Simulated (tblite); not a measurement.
**Run report: C2H3F3NSi (charge −1), saddle-point search**

The run: saddle-point search of C2H3F3NSi, charge −1. Method and program: GFN2-xTB saddle search (eigenvector following) and harmonic vibrations, gas phase (tblite 0.8.0).

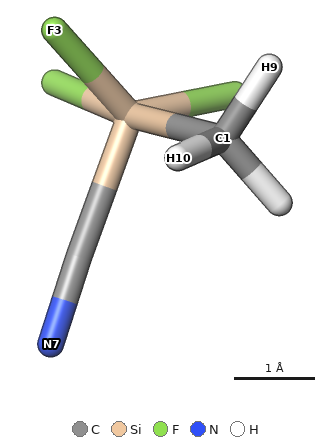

The input geometry (stick view, seen at an oblique angle; atoms are numbered from 1 in the order of the input). Bond lengths as drawn: C–H 1.09 Å, C–N 1.15 Å, C–Si 1.89 to 1.95 Å and F–Si 1.67 to 1.68 Å.

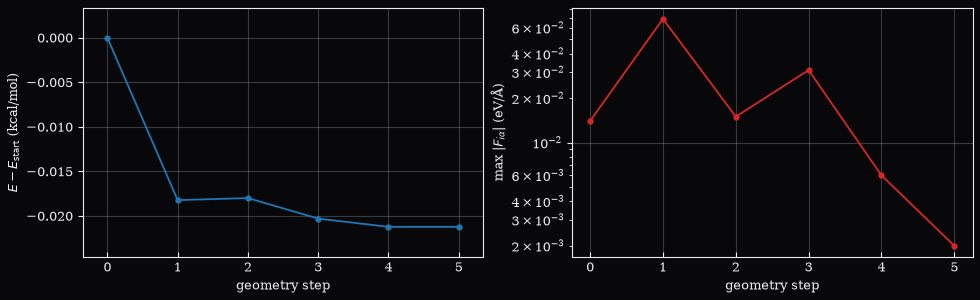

Progress of the saddle-point search, step by step (steps are counted from 0).

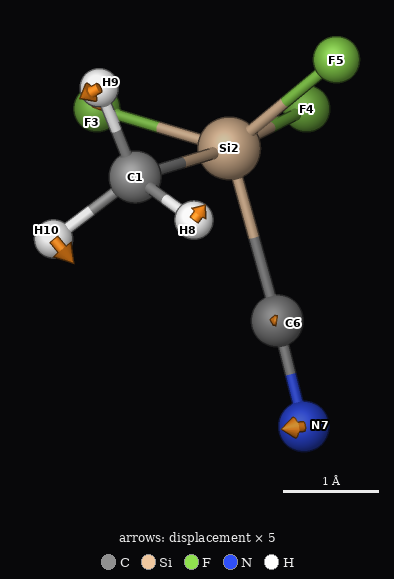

The starting structure with the displacements as orange arrows, magnified 5 times (ball-and-stick view, seen at a tilt). The two geometries are laid on each other by the best rigid fit. The atom that moves furthest after the best rigid fit is H10 (0.070 Å). Largest moves by element: H 0.070 Å, N 0.055 Å, F 0.033 Å, C 0.017 Å, Si 0.012 Å. After 5 geometry steps the energy has fallen by 0.02 kcal/mol. The largest force component goes from 0.014 to 0.002 eV/Å. (Atoms are counted from 1 in the order of the input.)

The input and output of the run follow.

## Input
```
{"job": {"xc": "GFN2-xTB", "basis": "xTB", "kind": "saddle"}, "charge": -1, "multiplicity": 1}
C     -1.187217    -0.510140    -0.134169
Si     0.325441     0.674590     0.175801
F     -0.076089     1.610178    -1.144043
F      1.525813     1.815358     0.475362
F     -0.064426     0.827345     1.789015
C      1.623826    -0.659365    -0.176631
N      2.363772    -1.509320    -0.396620
H     -1.156143    -1.389223     0.507826
H     -2.128146     0.000958     0.067877
H     -1.226830    -0.860380    -1.164418
```

The first line tells a small driver script what to run in tblite; the rest is the geometry in Å.

Command:
```bash
OMP_NUM_THREADS=1 python <driver script> task.json out
```

## The program's output
```
step      E/eV     max force
  0    -680.28353   0.0188
  1    -680.28432   0.0915
  2    -680.28431   0.0171
  3    -680.28441   0.0327
  4    -680.28445   0.0087
  5    -680.28445   0.0024
lowest wavenumbers (cm-1): -42.8 80.7 120.4 122.1 229.5 274.2
```

## Trajectory as extended XYZ (Å, eV, eV/Å), 6 frames, from step=0 to step=5
```
10
Properties=species:S:1:pos:R:3:forces:R:3 step=0 energy=-680.28353
C    -1.1872   -0.5101   -0.1342    0.0040   0.0040   0.0010
Si    0.3254    0.6746    0.1758   -0.0080   0.0090   0.0070
F    -0.0761    1.6102   -1.1440    0.0100  -0.0080   0.0080
F     1.5258    1.8154    0.4754   -0.0130   0.0050  -0.0020
F    -0.0644    0.8273    1.7890    0.0070  -0.0050  -0.0080
C     1.6238   -0.6594   -0.1766   -0.0040   0.0070   0.0010
N     2.3638   -1.5093   -0.3966   -0.0140  -0.0110  -0.0060
H    -1.1561   -1.3892    0.5078    0.0080   0.0060  -0.0010
H    -2.1281    0.0010    0.0679    0.0020  -0.0050  -0.0060
H    -1.2268   -0.8604   -1.1644    0.0090  -0.0010   0.0050
10
Properties=species:S:1:pos:R:3:forces:R:3 step=1 energy=-680.28432
C    -1.1755   -0.5139   -0.1322   -0.0280  -0.0140  -0.0180
Si    0.3257    0.6834    0.1842    0.0010   0.0010  -0.0030
F    -0.0874    1.6313   -1.1210    0.0010  -0.0010   0.0030
F     1.5304    1.8185    0.4856   -0.0010  -0.0010  -0.0010
F    -0.0676    0.8361    1.7949    0.0000   0.0000  -0.0010
C     1.6130   -0.6560   -0.1897    0.0550  -0.0670  -0.0180
N     2.3240   -1.5256   -0.4315   -0.0570   0.0690   0.0190
H    -1.1611   -1.3680    0.5445   -0.0070   0.0240  -0.0230
H    -2.1269   -0.0009    0.0153    0.0380  -0.0270  -0.0070
H    -1.1746   -0.9048   -1.1501   -0.0030   0.0160   0.0490
10
Properties=species:S:1:pos:R:3:forces:R:3 step=2 energy=-680.28431
C    -1.1793   -0.5126   -0.1332    0.0080   0.0060   0.0050
Si    0.3256    0.6806    0.1807   -0.0030   0.0020   0.0030
F    -0.0829    1.6236   -1.1301    0.0030  -0.0020   0.0020
F     1.5291    1.8175    0.4810   -0.0040   0.0020   0.0000
F    -0.0674    0.8350    1.7918    0.0020  -0.0020  -0.0020
C     1.6163   -0.6577   -0.1839   -0.0090   0.0140   0.0040
N     2.3369   -1.5209   -0.4161    0.0050  -0.0150  -0.0060
H    -1.1560   -1.3781    0.5267    0.0040  -0.0060   0.0070
H    -2.1264   -0.0031    0.0391   -0.0100   0.0060   0.0000
H    -1.1959   -0.8844   -1.1560    0.0040  -0.0050  -0.0120
10
Properties=species:S:1:pos:R:3:forces:R:3 step=3 energy=-680.28441
C    -1.1754   -0.5141   -0.1320   -0.0180  -0.0110  -0.0090
Si    0.3258    0.6832    0.1847    0.0010   0.0010  -0.0020
F    -0.0883    1.6324   -1.1191    0.0010  -0.0010   0.0010
F     1.5309    1.8178    0.4863    0.0000   0.0000   0.0000
F    -0.0674    0.8355    1.7954    0.0000   0.0000   0.0000
C     1.6129   -0.6557   -0.1911    0.0150  -0.0180  -0.0050
N     2.3234   -1.5247   -0.4345   -0.0150   0.0190   0.0060
H    -1.1644   -1.3652    0.5482   -0.0040   0.0180  -0.0170
H    -2.1265   -0.0001    0.0098    0.0250  -0.0180  -0.0040
H    -1.1710   -0.9091   -1.1477   -0.0030   0.0100   0.0310
10
Properties=species:S:1:pos:R:3:forces:R:3 step=4 energy=-680.28445
C    -1.1757   -0.5138   -0.1324    0.0020   0.0020   0.0010
Si    0.3258    0.6833    0.1837    0.0000   0.0000   0.0000
F    -0.0866    1.6305   -1.1222    0.0000   0.0000   0.0000
F     1.5304    1.8185    0.4849    0.0000   0.0000   0.0000
F    -0.0680    0.8369    1.7942    0.0000   0.0000   0.0000
C     1.6131   -0.6562   -0.1887    0.0060  -0.0060  -0.0020
N     2.3241   -1.5254   -0.4292   -0.0050   0.0060   0.0010
H    -1.1598   -1.3695    0.5406    0.0000  -0.0030   0.0030
H    -2.1258   -0.0030    0.0191   -0.0040   0.0030   0.0000
H    -1.1774   -0.9011   -1.1499    0.0010  -0.0010  -0.0040
10
Properties=species:S:1:pos:R:3:forces:R:3 step=5 energy=-680.28445
C    -1.1756   -0.5140   -0.1322    0.0000   0.0000   0.0000
Si    0.3258    0.6832    0.1840    0.0000   0.0000   0.0000
F    -0.0874    1.6313   -1.1208    0.0000   0.0000   0.0000
F     1.5307    1.8180    0.4854    0.0000   0.0000   0.0000
F    -0.0677    0.8363    1.7946    0.0000   0.0000   0.0000
C     1.6130   -0.6561   -0.1898   -0.0010   0.0020   0.0010
N     2.3241   -1.5248   -0.4313    0.0010  -0.0020  -0.0010
H    -1.1621   -1.3676    0.5436    0.0000   0.0000   0.0000
H    -2.1259   -0.0019    0.0151    0.0000   0.0000   0.0000
H    -1.1749   -0.9044   -1.1487    0.0000   0.0000   0.0000
```

## Key numbers

- outcome: converged
- total energy: −680.2845 eV
- point group: Cs
- hardware: 1 CPU thread, shared host
- wall time: 1.2 s
- peak memory: 0.19 GiB

Hardware used: one thread of Intel Xeon Platinum 8488C. The machine was shared with other jobs.
